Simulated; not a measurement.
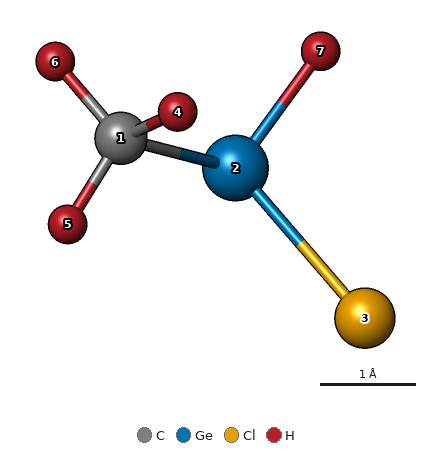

The structure as given in the input (ball-and-stick view, seen at a tilt; atoms are numbered from 1 in the order of the input). Sticks mark near contacts.

# Run report: CH$_{4}$ClGe, single-point calculation

The run: single-point calculation of CH$_{4}$ClGe, multiplicity 2, SMILES [CH3][GeH][Cl]. Method and program: CCSD(T)/def2-SVP, UHF.

The geometry comes from this level: PBE0-D4/def2-TZVP.

### The input
```yaml
basis:
  gaussian:
    orbitals: def2-SVP
crystal:
  periodic: [false, false, false]
  atoms:
    - symbol: C
      position_ang: [-0.733100, 0.438400, -0.261900]
    - symbol: Ge
      position_ang: [0.705400, -0.885500, -0.183100]
    - symbol: Cl
      position_ang: [1.017000, -1.361700, 1.909500]
    - symbol: H
      position_ang: [-0.433400, 1.314500, 0.317300]
    - symbol: H
      position_ang: [-1.646200, 0.021400, 0.160800]
    - symbol: H
      position_ang: [-0.909900, 0.729400, -1.298200]
    - symbol: H
      position_ang: [2.061400, -0.324500, -0.690100]
magnetization:
  spin_polarized: true
  initial_magnetization: 1
scf:
  omitted_lower_state_checks: [cluster_reference, increment]
accuracy: high
correlation:
  method: ccsd_t
  frozen_orbitals: {C: 1, Cl: 5, Ge: 9, H: 0}
```

Hardware: 1 thread of Arm Neoverse V1, 24 GiB of memory available, shared host.

Run as:
```bash
dft run molecule.yaml --threads 1 --pin off --max-ram 3480MiB --events-out events.jsonl --progress --plain --runs-dir runs
```

### The program's output
```
Functional definition: HF
  name "HF"
  exchange = exact_x
  correlation = 0
these checks for a lower state are left out or cut short: cluster_reference, increment
1779 factors; integrals over basis functions are off by at most 4.7e-9 eV
mean field evaluation 1: about -70057.7971 eV, gradient 1.6e1 eV
mean field evaluation 2: about -70057.8319 eV, gradient 1.6e1 eV
mean field evaluation 4: about -70059.6060 eV, gradient 2.1e0 eV
mean field evaluation 8: about -70059.6574 eV, gradient 2.6e-3 eV
mean field -70059.65735384 eV, -2574.6449196123 hartree, gradient 1.6e-8 eV, S^2 0.753627; 0 other end points of the search recorded, 0 dependent functions left out
15 core orbitals not correlated: weight in the atoms' cores, before any rotation towards them, 1.000 or more for the frozen orbitals, at most 0.000 for the correlated occupied ones
reference -70059.65735384 eV, -2574.6449196123 hartree; 15, 14 occupied and 54, 55 virtual orbitals, 1779 factors
second order -13.32539238 eV of doubles, -0.00000000 eV of singles
cycle   1  -13.70603709 eV  change   -3.8e-1 eV  update   8.0e-2
cycle   2  -14.09519730 eV  change   -3.9e-1 eV  update   2.5e-2
cycle   3  -14.15158867 eV  change   -5.6e-2 eV  update   1.2e-2
cycle   4  -14.14947888 eV  change    2.1e-3 eV  update   3.7e-3
cycle   5  -14.14925789 eV  change    2.2e-4 eV  update   1.7e-3
cycle   6  -14.14871409 eV  change    5.4e-4 eV  update   6.9e-4
cycle   7  -14.14896125 eV  change   -2.5e-4 eV  update   2.6e-4
cycle   8  -14.14898117 eV  change   -2.0e-5 eV  update   7.6e-5
cycle   9  -14.14897457 eV  change    6.6e-6 eV  update   2.8e-5
cycle  10  -14.14896992 eV  change    4.7e-6 eV  update   1.0e-5
cycle  11  -14.14897381 eV  change   -3.9e-6 eV  update   4.4e-6
cycle  12  -14.14897300 eV  change    8.2e-7 eV  update   1.8e-6
cycle  13  -14.14897411 eV  change   -1.1e-6 eV  update   6.9e-7
cycle  14  -14.14897361 eV  change    5.0e-7 eV  update   3.3e-7
cycle  15  -14.14897350 eV  change    1.1e-7 eV  update   1.3e-7
cycle  16  -14.14897348 eV  change    2.0e-8 eV  update   5.4e-8
cycle  17  -14.14897347 eV  change    8.1e-9 eV  update   3.0e-8
cycle  18  -14.14897347 eV  change  -7.5e-10 eV  update   2.0e-8
cycle  19  -14.14897368 eV  change   -2.1e-7 eV  update   8.1e-8
cycle  20  -14.14897366 eV  change    2.8e-8 eV  update   2.0e-8
cycle  21  -14.14897367 eV  change   -1.0e-8 eV  update   5.7e-9
cycle  22  -14.14897366 eV  change    2.7e-9 eV  update   2.5e-9
perturbative correction -0.37632752 eV, -0.0138297812 hartree
Total energy: -70074.18265502 eV, -2575.1787145851 hartree
Checks for a lower state left out: cluster_reference, increment
```

### Key numbers

- outcome: converged
- total energy: −2575.178715 hartree
- SCF energy: −2574.644920 hartree
- MP2 energy: −2575.134619 hartree
- CCSD energy: −2575.164885 hartree
- correlation energy: −0.533795 hartree
- (T) correction: −0.013830 hartree
- basis functions: 84
- T1 diagnostic: 0.011
- ⟨S²⟩: 0.754
- SCF solution under orbital rotations: stable
- wall time: 61 s
- peak memory: 0.74 GiB
